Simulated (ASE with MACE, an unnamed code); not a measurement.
# Slip curve of the generalised stacking fault on (111) of GaAs (glide set), along <112>

How much energy does it take to slide one half of the crystal over the other along this direction, and where is the resistance greatest?

Calculated with the unnamed code: Kohn-Sham DFT, PBE, PAW (set soft_2), plane waves; cutoff 420 eV, k-mesh 5×5×1, fermi-dirac smearing of 0.025 eV. At each slip the atoms were relaxed along the normal alone with PBE, from a start eased by a machine-learned potential, then solved with PBE and PBEsol.

**The cell**

The cell holds 16 atoms: 8 Ga and 8 As. Its edges and angles: a = 4.066 Å, b = 4.066 Å, c = 26.662 Å, α = 94.4°, β = 90.0°, γ = 120.0°. It derives from GaAs. The starting structure: 64 atoms of GaAs, stacked on (1 1 1); one fault a cell: the periodic image above is shifted rigidly by 0.000 Å along the in-plane vector of length 7.042 Å (<112> type); atoms relaxed along the normal alone with the MACE-MP-0b2 potential. Lattice constants are starting values near those of PBE. Folded to one surface cell (a quarter of the atoms). This is the unshifted member, which holds no fault.

The input of the single point at a slip of 1.409 Å:

```yaml
crystal:
  lattice:
    - [4.06586, 0.0, 0.0]
    - [-2.03293, 3.52114, 0.0]
    - [1.21976, -3.05166, 26.55811]
  atoms:
    - { symbol: Ga, position: [0.3759, 0.94333, 0.31923] }
    - { symbol: As, position: [0.38816, 0.02306, 0.41122] }
    - { symbol: Ga, position: [0.72562, 0.71649, 0.44212] }
    - { symbol: As, position: [0.738, 0.79708, 0.53508] }
    [... 10 atom lines left out ...]
    - { symbol: Ga, position: [0.82448, 0.35918, 0.18367] }
    - { symbol: As, position: [0.83679, 0.43919, 0.27599] }
kpoints:
  mp_grid: { grid: [5, 5, 1] }
hamiltonian:
  xc: pbe
scf:
  occupations: { method: fermi_dirac, width: 0.025 }
output:
  forces: true
  stress: true
  populations: true
  dos:
    method: { smearing: { sigma: 0.08 } }
    de: 0.1
    projected: { site_lists: { As: [As], Ga: [Ga] } }
  eigenvalues: true
  write_density: true
  write_potential: true
  volumetric_format: npy
```

**Fault energy**

Free energy less that of the unshifted cell, over the area of 14.32 Å², in mJ/m²:

| slip (Å) | share of the vector | PBE | PBEsol | gain on relaxing in DFT, from the eased start (mJ/m²) |
| --- | --- | --- | --- | --- |
| 0.000 | 0.000 | 0 | 0 | 0 |
| 0.235 | 0.033 | 180 | 169 | 2 |
| 0.469 | 0.067 | 518 | 492 | 5 |
| 0.704 | 0.100 | 840 | 800 | 12 |
| 0.939 | 0.133 | 1051 | 1003 | 12 |
| 1.174 | 0.167 | 1128 | 1077 | 10 |
| 1.409 | 0.200 | 1067 | 1018 | 11 |
| 1.643 | 0.233 | 867 | 827 | 15 |
| 1.878 | 0.267 | 558 | 530 | 10 |
| 2.113 | 0.300 | 228 | 214 | 6 |
| 2.347 | 0.333 | 53 | 49 | 2 |
| 2.582 | 0.367 | 305 | 288 | 8 |

Worked for the highest row at PBE: (-69117.6243) − (-69118.6326) = 1.0083 eV; over 14.32 Å², times 16022, gives 1128 mJ/m².

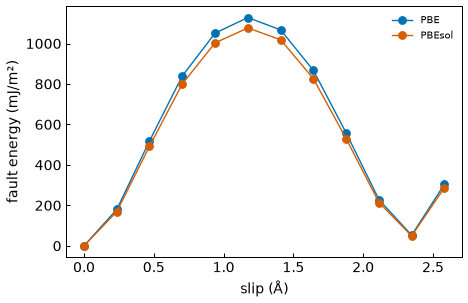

Fault energy against slip, by level of theory.

**Findings**

With PBE the highest energy among the slips run is 1128 mJ/m², at 1.17 Å. A local minimum of 53 mJ/m² lies at 2.35 Å, a fault that is stable against slip along this line. The steepest rise among the rows up to the first local maximum that they show, between 0.23 and 0.47 Å, is 14.4 GPa, the slope of a chord between sampled slips; the true steepest slope can be larger. At the highest row the other levels give 1077 (PBEsol) mJ/m².

Limits: The cell's length along the normal is held and atoms can't move in the plane, so the energies are upper bounds on a freely relaxed path. The cell tilts with the slip and its k-mesh tilts with it, which can add an error that grows with the slip. Faults repeat every 27 Å along the normal. The lattice constant is the typed one for every functional. Notices of the run: symmetry narrowed by mesh. Spin–orbit coupling is left out; it splits the top valence bands of compounds with Ge, As, Se, Sb or Te and narrows their gaps.

Measured cost of this study's runs, whether or not they are used above (unnamed code, GaAs, 16 atoms, k-mesh 5×5×1, cutoff 420 eV), all on 1 × NVIDIA H100 80GB HBM3 with 5 threads of AMD EPYC 7R13 (Zen 3), shared host:

| run | level | runs | wall time |
| --- | --- | --- | --- |
| SCF | PBE | 1 | 1.8 s |
| relaxation of atoms | PBE | 12 | 2.5 to 4.8 s each |
| SCF and DOS | PBE | 12 | 2.3 to 3 s each |
| SCF | PBEsol | 12 | 1.7 to 2.2 s each |

[Logs are printed without paths, hosts, clocks, repeated set-up lines and the standing remarks that a program may print on its own settings, such as how far it seeks lower states.]

[Hosts, paths, dates, database ids (printed as entryN), source tags and the programs' standing remarks are cut or masked in the printed files.]
